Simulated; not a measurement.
# W4SN: from a guess to a relaxed structure, part 2 of 3

Where does this trial cell of W4SN go when cell and atoms are let free?

DFT PBE, scalar-relativistic, plane waves, PAW.

## (3) Coarse relaxation

File input.yaml:

```yaml
crystal:
  lattice:
    - [3.90990223, 0.0, 0.0]
    - [0.0, 3.90990223, 0.0]
    - [0.0, 0.0, 5.52943677]
  atoms:
    - { symbol: W, position: [0.5, 0.0, 0.25] }
    - { symbol: W, position: [0.0, 0.5, 0.75] }
    - { symbol: W, position: [0.5, 0.0, 0.75] }
    - { symbol: W, position: [0.0, 0.5, 0.25] }
    - { symbol: S, position: [0.0, 0.0, 0.0] }
    - { symbol: "N", position: [0.5, 0.5, 0.5] }
basis:
  ecutwfc: 420
kpoints:
  mp_grid: { grid: [4, 4, 4] }
hamiltonian:
  xc: pbe
scf:
  occupations: { method: gaussian, width: 0.1 }
  lower_state_search: "off"
output:
  forces: true
  stress: true
  eigenvalues: true
relax:
  adjacent_minimum: "off"
  f_tol: 0.04
  max_steps: 70
  cell: { stress_tol: 0.4 }
```

The run is started by

```bash
$ dft run input.yaml --threads 1 --pin off --max-ram 2560MiB --backend cpu --events-out ev --progress --plain --runs-dir out
```

The log of the run:

```text
Warning: RAYON_NUM_THREADS=1 ignored (pool sized by the plan → 1); use --threads N
Engine: dft, x86_64-unknown-linux-gnu
Pseudopotentials: kind: paw
Pseudopotential: W, paw, valence charge 14, recommended cutoff 420 eV (normal), W.paw
Pseudopotential: S, paw, valence charge 6, recommended cutoff 420 eV (normal), S.paw
Pseudopotential: N, paw, valence charge 5, recommended cutoff 420 eV (normal), N.paw
Functional definition: PBE
  parameter kappa = 0.804
  parameter beta = 0.06672455060314922
  exchange = pbe_x(kappa = kappa, mu = beta*pi^2/3)
  correlation = pbe_c(beta = beta)
Crystal: 6 atoms, lattice volume = 84.530 Å³
Basis set: ecut = 420 eV, 1675 PW (Γ), exchange–correlation on 54×54×80 points (8 copies of the dense FFT grid, shifted against one another)
Bands: 41, of which v1, the nominal top of the filled ones, is band 34 counted from 1 (33 counted from 0)
Symmetry: 16 space group operations
Space group: P4/mmm (ITA 123), of the structure as read, at distance tolerance 4.4e-5 Å
k-points: 18 of 64
Non-local potential: W, projectors of the file, l = 0: 3, l = 1: 2, l = 2: 2, l = 3: 1
Non-local potential: S, projectors of the file, l = 0: 2, l = 1: 2, l = 2: 2
Non-local potential: N, projectors of the file, l = 0: 2, l = 1: 2, l = 2: 1
PAW form: soft (Blöchl's): semilocal exchange-correlation on the pseudo side does not see the compensation charge
PAW one-centre angular grid: W, 590 points (default); XC on 64 Gauss nodes
PAW one-centre angular grid: S, 110 points (default); XC on 64 Gauss nodes
PAW one-centre angular grid: N, 110 points (default); XC on 64 Gauss nodes
Initial density: superposition of atomic densities (neutral atoms: chi_scale 0, normalization atom), corrected by the library's trained network
Initial wavefunctions: pseudopotential atomic-orbital guess
Functional: x = pbe(κ = 0.804, μ = 0.2195149727645171), c = pbe(β = 0.06672455060314922)
SCF iter   1: F=—  HF=-42818.707293 eV  |F-HF|=—  |Δ(HF+E_count)|=         —  Δρ=9.96e-3  dr2=1.19e-1  ethr=1.77e-3  ⟨swp⟩=5.2  Hψ=2923  notcnv=0
preconditioner: auto → Kerker (q_TF=auto, 2.625 Å⁻¹)  [metal: Δε(μ)=0.018 eV  Ē_g=7.003 eV  σ=0.100 eV  W_gap=0.10  n_scr=28 (ndim 8)  ℏωp=23.9 eV  f_vac=0.000  D(μ)=4.80/eV (n_scr^D=36)]
SCF iter   2: F=—  HF=-42818.682399 eV  |F-HF|=—  |Δ(HF+E_count)|=   2.49e-2  Δρ=5.62e-3  dr2=4.45e-2  ethr=1.78e-4  ⟨swp⟩=1.0  Hψ=882  notcnv=0
SCF iter   3: F=—  HF=-42818.673319 eV  |F-HF|=—  |Δ(HF+E_count)|=   9.08e-3  Δρ=1.03e-3  dr2=5.36e-4  ethr=6.64e-5  ⟨swp⟩=2.1  Hψ=1019  notcnv=0
SCF iter   4: F=—  HF=-42818.673269 eV  |F-HF|=—  |Δ(HF+E_count)|=   4.98e-5  Δρ=2.53e-4  dr2=1.39e-4  ethr=8.00e-7  ⟨swp⟩=2.0  Hψ=1018  notcnv=0
SCF iter   5: F=—  HF=-42818.673236 eV  |F-HF|=—  |Δ(HF+E_count)|=   3.33e-5  Δρ=5.27e-5  dr2=3.48e-6  ethr=2.08e-7  ⟨swp⟩=2.0  Hψ=976  notcnv=0
SCF iter   6: F=—  HF=-42818.673367 eV  |F-HF|=—  |Δ(HF+E_count)|=   1.31e-4  Δρ=1.95e-5  dr2=5.02e-7  ethr=5.19e-9  ⟨swp⟩=2.0  Hψ=1037  notcnv=0  defer=1
SCF iter   7: F=-42818.673367 eV  HF=-42818.673367 eV  |F-HF|=9.18e-9  |Δ(HF+E_count)|=   3.02e-8  Δρ=3.38e-6  dr2=1.78e-8  ethr=1.49e-10  ⟨swp⟩=8.9  Hψ=2999  notcnv=0
SCF 1 converged in 7 iterations: F = -42818.673367 eV  dr2 = 1.78e-8
relax step   1: F+E_penalty+E_count = -42818.67336716 eV  Δ(F+E_penalty+E_count) = +0.000e0 eV  max|allowed force component| = 1.234e0 eV/Å  Δτ_max = 0.0000 Å  P = +6.995 GPa  Ω = 84.530 Å³  (7 SCF iters, dr2 threshold 1.00e-7 eV, accepted)
Crystal: 6 atoms, lattice volume = 86.762 Å³
Basis set: ecut = 420 eV, 1715 PW (Γ), exchange–correlation on 54×54×80 points (8 copies of the dense FFT grid, shifted against one another)
Initial density: handed on by an earlier stage of this run
Initial wavefunctions: those handed on with the density
iter 1 solved again at ethr=1.20e-3 eV; its pass at ethr=3.10e-3 eV (dr2=8.05e-1 eV) is discarded
SCF iter   1: F=—  HF=-42819.093775 eV  |F-HF|=—  |Δ(HF+E_count)|=         —  Δρ=1.71e-2  dr2=7.91e-1  ethr=1.20e-3  ⟨swp⟩=1.0  Hψ=3458  notcnv=0
preconditioner: auto → Kerker (q_TF=auto, 2.613 Å⁻¹)  [metal: Δε(μ)=0.018 eV  Ē_g=6.822 eV  σ=0.100 eV  W_gap=0.10  n_scr=28 (ndim 8)  ℏωp=23.6 eV  f_vac=0.000  D(μ)=4.40/eV (n_scr^D=36)]
SCF iter   2: F=—  HF=-42819.003936 eV  |F-HF|=—  |Δ(HF+E_count)|=   8.98e-2  Δρ=9.66e-3  dr2=2.80e-1  ethr=1.18e-3  ⟨swp⟩=1.3  Hψ=754  notcnv=0
SCF iter   3: F=—  HF=-42818.950104 eV  |F-HF|=—  |Δ(HF+E_count)|=   5.38e-2  Δρ=1.30e-3  dr2=3.61e-3  ethr=4.18e-4  ⟨swp⟩=2.1  Hψ=1103  notcnv=0  defer=6
SCF iter   4: F=—  HF=-42818.949476 eV  |F-HF|=—  |Δ(HF+E_count)|=   6.28e-4  Δρ=5.71e-4  dr2=2.34e-4  ethr=5.39e-6  ⟨swp⟩=2.0  Hψ=1093  notcnv=0  defer=6
SCF iter   5: F=—  HF=-42818.949580 eV  |F-HF|=—  |Δ(HF+E_count)|=   1.04e-4  Δρ=1.24e-4  dr2=1.45e-5  ethr=3.49e-7  ⟨swp⟩=2.0  Hψ=1004  notcnv=0  defer=6
SCF iter   6: F=—  HF=-42818.949579 eV  |F-HF|=—  |Δ(HF+E_count)|=   1.07e-6  Δρ=3.15e-5  dr2=1.10e-6  ethr=2.17e-8  ⟨swp⟩=2.0  Hψ=994  notcnv=0  defer=6
SCF iter   7: F=-42818.949579 eV  HF=-42818.949579 eV  |F-HF|=1.35e-8  |Δ(HF+E_count)|=   4.18e-8  Δρ=8.56e-6  dr2=8.26e-8  ethr=8.96e-10  ⟨swp⟩=8.1  Hψ=2887  notcnv=0
SCF 2 converged in 7 iterations: F = -42818.949579 eV  dr2 = 8.26e-8
relax step   2: F+E_penalty+E_count = -42818.94957900 eV  Δ(F+E_penalty+E_count) = -2.762e-1 eV  max|allowed force component| = 6.577e-1 eV/Å  Δτ_max = 0.0659 Å  P = -0.236 GPa  Ω = 86.762 Å³  energy of the carried Pulay correction = -2.079e-3 eV  (7 SCF iters, dr2 threshold 6.00e-7 eV, accepted)
Crystal: 6 atoms, lattice volume = 86.172 Å³
Basis set: ecut = 420 eV, 1723 PW (Γ), exchange–correlation on 54×54×80 points (8 copies of the dense FFT grid, shifted against one another)
SCF iter   1: F=—  HF=-42819.292727 eV  |F-HF|=—  |Δ(HF+E_count)|=         —  Δρ=3.12e-2  dr2=2.34e0  ethr=3.10e-3  ⟨swp⟩=8.7  Hψ=3373  notcnv=0
preconditioner: auto → Kerker (q_TF=auto, 2.616 Å⁻¹)  [metal: Δε(μ)=0.032 eV  Ē_g=7.067 eV  σ=0.100 eV  W_gap=0.18  n_scr=28 (ndim 8)  ℏωp=23.7 eV  f_vac=0.000  D(μ)=3.27/eV (n_scr^D=28)]
SCF iter   2: F=—  HF=-42819.059714 eV  |F-HF|=—  |Δ(HF+E_count)|=   2.33e-1  Δρ=1.83e-2  dr2=9.56e-1  ethr=3.10e-3  ⟨swp⟩=1.4  Hψ=893  notcnv=0
SCF iter   3: F=—  HF=-42818.892185 eV  |F-HF|=—  |Δ(HF+E_count)|=   1.68e-1  Δρ=3.13e-3  dr2=1.55e-2  ethr=1.43e-3  ⟨swp⟩=2.8  Hψ=1082  notcnv=0  defer=24
SCF iter   4: F=—  HF=-42818.889213 eV  |F-HF|=—  |Δ(HF+E_count)|=   2.97e-3  Δρ=1.06e-3  dr2=9.53e-4  ethr=2.31e-5  ⟨swp⟩=2.3  Hψ=1178  notcnv=0  defer=24
SCF iter   5: F=—  HF=-42818.889124 eV  |F-HF|=—  |Δ(HF+E_count)|=   8.83e-5  Δρ=2.36e-4  dr2=5.95e-5  ethr=1.42e-6  ⟨swp⟩=2.0  Hψ=1015  notcnv=0  defer=24
SCF iter   6: F=—  HF=-42818.889246 eV  |F-HF|=—  |Δ(HF+E_count)|=   1.22e-4  Δρ=7.66e-5  dr2=7.36e-6  ethr=8.89e-8  ⟨swp⟩=2.0  Hψ=993  notcnv=0  defer=24
SCF iter   7: F=-42818.889247 eV  HF=-42818.889247 eV  |F-HF|=3.02e-8  |Δ(HF+E_count)|=   6.00e-7  Δρ=2.16e-5  dr2=5.43e-7  ethr=8.96e-10  ⟨swp⟩=9.1  Hψ=3430  notcnv=0
SCF 3 converged in 7 iterations: F = -42818.889247 eV  dr2 = 5.43e-7
relax step   3: F+E_penalty+E_count = -42818.88924676 eV  Δ(F+E_penalty+E_count) = +6.033e-2 eV  max|allowed force component| = 1.562e0 eV/Å  Δτ_max = 0.1529 Å  P = +10.216 GPa  Ω = 86.172 Å³  energy of the carried Pulay correction = -1.534e-3 eV  (7 SCF iters, dr2 threshold 6.00e-7 eV, rejected (line search))
[... 15 lines left out ...]
relax step   4: F+E_penalty+E_count = -42819.10449446 eV  Δ(F+E_penalty+E_count) = -1.549e-1 eV  max|allowed force component| = 1.272e-1 eV/Å  Δτ_max = 0.0388 Å  P = -1.141 GPa  Ω = 87.289 Å³  energy of the carried Pulay correction = -2.562e-3 eV  (9 SCF iters, accepted)
[... 11 lines left out ...]
relax step   5: F+E_penalty+E_count = -42819.15936858 eV  Δ(F+E_penalty+E_count) = -5.487e-2 eV  max|allowed force component| = 1.425e-2 eV/Å  Δτ_max = 0.0221 Å  P = +0.454 GPa  Ω = 87.094 Å³  energy of the carried Pulay correction = -2.383e-3 eV  (6 SCF iters, dr2 threshold 6.00e-7 eV, accepted)
[... 12 lines left out ...]
relax step   6: F+E_penalty+E_count = -42819.16090574 eV  Δ(F+E_penalty+E_count) = -1.537e-3 eV  max|allowed force component| = 8.354e-3 eV/Å  Δτ_max = 0.0036 Å  P = +0.232 GPa  Ω = 87.266 Å³  energy of the carried Pulay correction = -2.541e-3 eV  (6 SCF iters, dr2 threshold 6.00e-7 eV, accepted)
[... 12 lines left out ...]
relax step   7: F+E_penalty+E_count = -42819.16637305 eV  Δ(F+E_penalty+E_count) = -5.467e-3 eV  max|allowed force component| = 9.253e-3 eV/Å  Δτ_max = 0.0000 Å  P = +0.291 GPa  Ω = 87.266 Å³  stress off target by 5.17e-1 GPa  SCF on the basis re-selected at this cell (its energy is not comparable with the rows above)  (6 SCF iters)
[... 13 lines left out ...]
relax step   8: F+E_penalty+E_count = -42819.16662680 eV  Δ(F+E_penalty+E_count) = -2.538e-4 eV  max|allowed force component| = 1.373e-2 eV/Å  Δτ_max = 0.0020 Å  P = -0.043 GPa  Ω = 87.444 Å³  energy of the carried Pulay correction = -1.686e-4 eV  (6 SCF iters, dr2 threshold 6.00e-7 eV, accepted)
iter 1 solved again at ethr=1.57e-7 eV; its pass at ethr=3.10e-3 eV (dr2=1.05e-4 eV) is discarded
SCF iter   1: F=—  HF=-42819.166674 eV  |F-HF|=—  |Δ(HF+E_count)|=         —  Δρ=3.04e-5  dr2=2.32e-8  ethr=1.57e-7  ⟨swp⟩=3.2  Hψ=4743  notcnv=0
eigensolver tolerance schedule: the retry pair's looser diagonalisation over-reported the residual by 4520.94 of it (diagonalisation noise at 0.30 of the residual, at the tolerance the schedule requests for it); recorded, not acted on — ethr = c·dr2/N_el stays at c = 1.0e-1
preconditioner: auto → Kerker (q_TF=auto, 2.610 Å⁻¹)  [metal: Δε(μ)=0.064 eV  Ē_g=6.890 eV  σ=0.100 eV  W_gap=0.35  n_scr=28 (ndim 8)  ℏωp=23.5 eV  f_vac=0.000  D(μ)=3.87/eV (n_scr^D=36)]
SCF iter   2: F=—  HF=-42819.166739 eV  |F-HF|=—  |Δ(HF+E_count)|=   6.55e-5  Δρ=1.55e-5  dr2=6.12e-9  ethr=3.46e-11  ⟨swp⟩=3.6  Hψ=1728  notcnv=0
iter 3 did not close the SCF: its close was put off for the readings that it lacked (scf_convergence_deferred on its scf_iter line)
SCF iter   3: F=-42819.166740 eV  HF=-42819.166740 eV  |F-HF|=1.63e-9  |Δ(HF+E_count)|=   6.41e-7  Δρ=9.55e-7  dr2=1.47e-10  ethr=9.14e-12  ⟨swp⟩=2.2  Hψ=939  notcnv=0
iter 4 did not close the SCF: its close was put off for the readings that it lacked (scf_convergence_deferred on its scf_iter line)
SCF iter   4: F=-42819.166740 eV  HF=-42819.166740 eV  |F-HF|=1.46e-11  |Δ(HF+E_count)|=   1.62e-9  Δρ=2.56e-7  dr2=3.64e-11  ethr=1.00e-12  ⟨swp⟩=1.1  Hψ=739  notcnv=0
iter 5 did not close the SCF: its close was put off for the readings that it lacked (scf_convergence_deferred on its scf_iter line)
SCF iter   5: F=-42819.166740 eV  HF=-42819.166740 eV  |F-HF|=2.91e-11  |Δ(HF+E_count)|=    0.00e0  Δρ=5.73e-8  dr2=3.73e-12  ethr=1.00e-12  ⟨swp⟩=1.0  Hψ=738  notcnv=0
iter 6 did not close the SCF: its close was put off for the readings that it lacked (scf_convergence_deferred on its scf_iter line)
SCF iter   6: F=-42819.166740 eV  HF=-42819.166740 eV  |F-HF|=1.46e-11  |Δ(HF+E_count)|=  2.91e-11  Δρ=3.33e-8  dr2=6.81e-13  ethr=1.00e-12  ⟨swp⟩=1.0  Hψ=738  notcnv=0
SCF iter   7: F=-42819.166740 eV  HF=-42819.166740 eV  |F-HF|=1.46e-11  |Δ(HF+E_count)|=  1.46e-11  Δρ=1.23e-8  dr2=7.79e-14  ethr=1.00e-12  ⟨swp⟩=1.6  Hψ=1651  notcnv=0
SCF 9 converged in 7 iterations: F = -42819.166740 eV  dr2 = 7.79e-14
relax step   9: F+E_penalty+E_count = -42819.16674004 eV  Δ(F+E_penalty+E_count) = -1.132e-4 eV  max|allowed force component| = 1.374e-2 eV/Å  Δτ_max = 0.0000 Å  P = -0.043 GPa  Ω = 87.444 Å³  stress off target by 6.26e-2 GPa  SCF on the basis re-selected at this cell (its energy is not comparable with the rows above)  (7 SCF iters)
basis re-selected at this cell: Δ(F+E_penalty+E_count) = -1.132e-4 eV, ΔP = -0.000 GPa vs the last step (what re-selecting the basis moved, of the pressure what is left beyond the Pulay correction that the steps carried, after the strain that the cell walked since its last selection, with what the two solves' SCF thresholds leave and, on support functions, any second-order correction that the steps lacked; it is no measure of the basis error at this ecutwfc). This SCF's stress stands 6.26e-2 GPa from its target on what of the cell is left free (relax.cell.stress_tol is 4.00e-1 GPa) and its largest allowed force component is 1.37e-2 eV/Å (relax.f_tol is 4.00e-2 eV/Å): within both
SCF converged after 7 iterations
Free energy (F): -42819.166740 eV
Harris-Foulkes:  -42819.166740 eV  (|F-HF|=1.46e-11)
Internal energy: -42819.147391 eV  (E = F + TS)
E sigma→0 (E₀):  -42819.157066 eV
Entropy (-TS):   -0.019349 eV (-3.225 meV/atom)
Fermi energy:    19.466377 eV
--- Per-component energies (eV) ---
  E_band       = -408.404946
  E_kinetic    = 2045.790680
  E_local      = -3278.541926  (includes V_loc(G=0)·N_el)
  E_nonlocal   = 82.961007
  E_hartree    = 1193.058107
  E_xc         = -1223.997474
  E_vxc        = -1118.372617  (∫ρ·V_xc dr)
  E_paw        = -34979.341706  (= ΣΔE_a)
  E_vpaw       = -526.358189  (= ΣTr[D̂ρ^β])
  E_aug_tail   = -0.000117  (compensation charges beyond the density's cutoff)
  E_ewald      = -6659.075962
  E_smearing   = -0.019349  (= −TS)
  E_closure    = -0.000000  (closes the sum)
  Σ components = -42819.166740   (vs F -42819.166740, Δ=0.00e0)
--- Forces (eV/Å), atoms counted from 1 ---
  atom   1  W      0.00000000     0.00000000     0.01373932
  atom   2  W      0.00000000    -0.00000000    -0.01373932
  atom   3  W     -0.00000000    -0.00000000    -0.01373932
  atom   4  W     -0.00000000     0.00000000     0.01373932
  atom   5  S     -0.00000000     0.00000000     0.00000000
  atom   6  N      0.00000000     0.00000000     0.00000000
  max |Σ_I F_I| component: 1.04e-17 eV/Å
--- Stress (GPa, compression-positive) ---
       -0.062650      -0.000000      -0.000000
       -0.000000      -0.062650       0.000000
       -0.000000       0.000000      -0.002348
  P = ⅓ Tr σ = -0.0425 GPa (-0.425 kbar)
--- Band table (eV; the first three rows and the last of 18) ---
  k-point 0: bands = ["-54.8923", "-54.8467", "-54.7605", "-54.7171", "-19.6147", "-19.5806", "-19.5806", "-19.4898", "-19.4898", "-19.3409", "-18.9142", "-18.7271", "-18.7271", "-18.7204", "-18.6636", "-18.6636", "2.5656", "3.6349", "10.3541", "11.5958", "11.8406", "11.8406", "13.9021", "13.9021", "14.1603", "14.8236", "15.3445", "15.6237", "16.1397", "16.4204", "18.6416", "18.6416", "20.2299", "20.5601", "20.5601", "21.1403", "22.0857", "22.0857", "22.2183", "22.2183", "22.7700"]
  k-point 1: bands = ["-54.8907", "-54.8484", "-54.7590", "-54.7186", "-19.5748", "-19.5748", "-19.5675", "-19.4958", "-19.4958", "-19.3036", "-18.9665", "-18.7609", "-18.7236", "-18.7236", "-18.6671", "-18.6671", "2.6860", "3.5351", "10.3073", "11.3470", "12.0906", "12.0906", "13.5404", "13.5404", "14.5549", "14.9141", "15.4923", "15.5095", "16.7763", "17.1399", "18.4829", "18.4829", "19.6139", "20.6878", "20.9810", "20.9810", "21.3811", "21.3811", "21.4264", "22.3855", "22.9440"]
  k-point 2: bands = ["-54.8888", "-54.8503", "-54.7574", "-54.7203", "-19.5679", "-19.5679", "-19.5102", "-19.5028", "-19.5028", "-19.2598", "-19.0288", "-18.8079", "-18.7196", "-18.7196", "-18.6712", "-18.6712", "2.8491", "3.3923", "10.2708", "11.1289", "12.6974", "12.6974", "12.8219", "12.8219", "14.9930", "15.0654", "15.3347", "15.6412", "18.3440", "18.4589", "18.4589", "18.5743", "18.9393", "18.9628", "19.3676", "20.4632", "20.4632", "21.3712", "22.2310", "22.2310", "22.9676"]
  k-point 17: bands = ["-54.8223", "-54.8223", "-54.7845", "-54.7845", "-19.7409", "-19.6809", "-19.6503", "-19.6300", "-19.3777", "-19.3777", "-18.9110", "-18.9110", "-18.6531", "-18.6051", "-18.6048", "-18.5629", "3.3024", "3.9413", "11.8530", "11.8530", "12.1085", "12.1085", "12.3271", "13.9440", "15.6940", "15.8271", "16.3532", "16.3532", "16.4767", "16.4767", "18.1430", "18.4635", "18.4635", "19.7399", "19.7399", "20.2073", "20.8028", "20.9622", "21.1613", "22.2557", "22.2557"]
--- Relaxed structure (7 steps of the walk, 6 accepted, 2 SCFs on fresh bases) ---
  F+E_penalty+E_count = -42819.16674004 eV   max|allowed force component| = 1.374e-2 eV/Å   (the final SCF, on the basis selected at the relaxed cell)
  cell:  # Å, volume = 87.4441 Å³
    - [3.84857201845892, 7.3994242329021115e-34, 0.0]
    - [7.3994242329021115e-34, 3.8485720184589205, 0.0]
    - [0.0, 0.0, 5.903793278921104]
  atoms:
    - { symbol: W, position: [0.49999999999999994, -1.026203166928465e-36, 0.27393041607022983] }
    - { symbol: W, position: [-1.6032420180197137e-35, 0.5, 0.72606958392977] }
    - { symbol: W, position: [0.49999999999999994, -2.3730948235220945e-36, 0.72606958392977] }
    - { symbol: W, position: [-1.4396908882904865e-35, 0.5, 0.27393041607022983] }
    - { symbol: S, position: [1.5042294468355995e-35, -2.180681729723028e-36, -1.3071881972595004e-19] }
    - { symbol: N, position: [0.49999999999999994, 0.5, 0.5] }
```

Wall time 83 s (1 thread of Intel Xeon at 2.50GHz (Skylake/Cascade Lake), shared host); peak memory 0.41 GiB.

Relaxation path:

| step | energy from step 1 (eV/cell) | largest force component (eV/Å) | pressure (GPa) | volume (Å³) |
| --- | --- | --- | --- | --- |
| 1 | 0.0000 | 1.2342 | 6.99 | 84.53 |
| 2 | -0.2762 | 0.6577 | -0.24 | 86.76 |
| 3 | -0.2159 | 1.5620 | 10.22 | 86.17 |
| 4 | -0.4311 | 0.1272 | -1.14 | 87.29 |
| 5 | -0.4860 | 0.0143 | 0.45 | 87.09 |
| 6 | -0.4875 | 0.0084 | 0.23 | 87.27 |
| 7 | -0.4930 | 0.0093 | 0.29 | 87.27 |
| 8 | -0.4933 | 0.0137 | -0.04 | 87.44 |
| 9 | -0.4934 | 0.0137 | -0.04 | 87.44 |

Step 1 is the start. Steps 7, 9 each repeat the geometry before them on a plane-wave basis chosen anew, so the energy can jump there without any move. Step 3 was tried and not accepted.

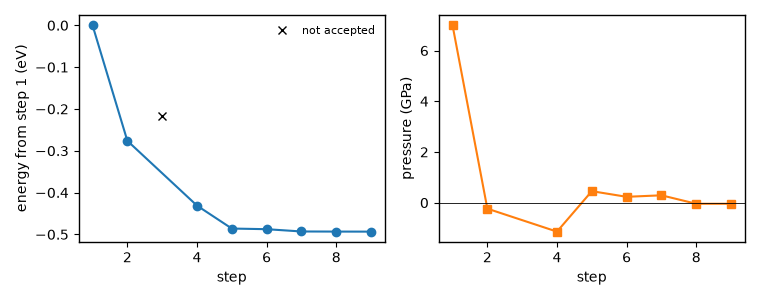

Energy and pressure along the relaxation.

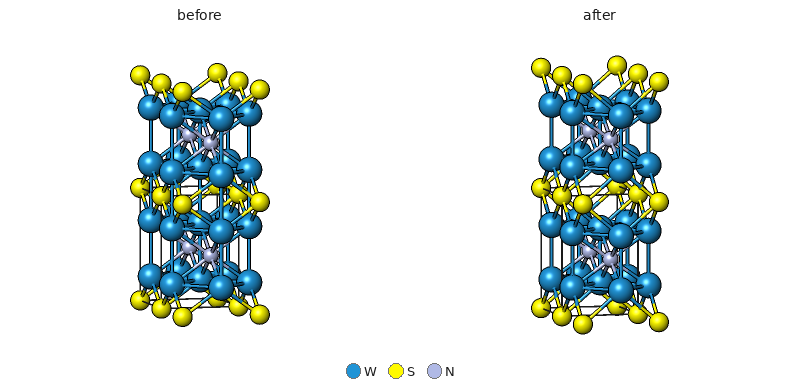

The structure before (left) and after (right) the relaxation, drawn at the same scale.

|  | before | after | change |
| --- | --- | --- | --- |
| a (Å) | 3.910 | 3.849 | -1.6 % |
| b (Å) | 3.910 | 3.849 | -1.6 % |
| c (Å) | 5.529 | 5.904 | +6.8 % |
| volume (Å³/atom) | 14.09 | 14.57 | +3.4 % |
| shortest distance (Å) | 2.394 | 2.342 | -2.2 % |
| space group (0.01 Å) | P4/mmm | P4/mmm | same |

Forces and stress were held to the start's 16 operations: a distortion of lower symmetry was not tested.

(Part 2 of 3 ends here.)
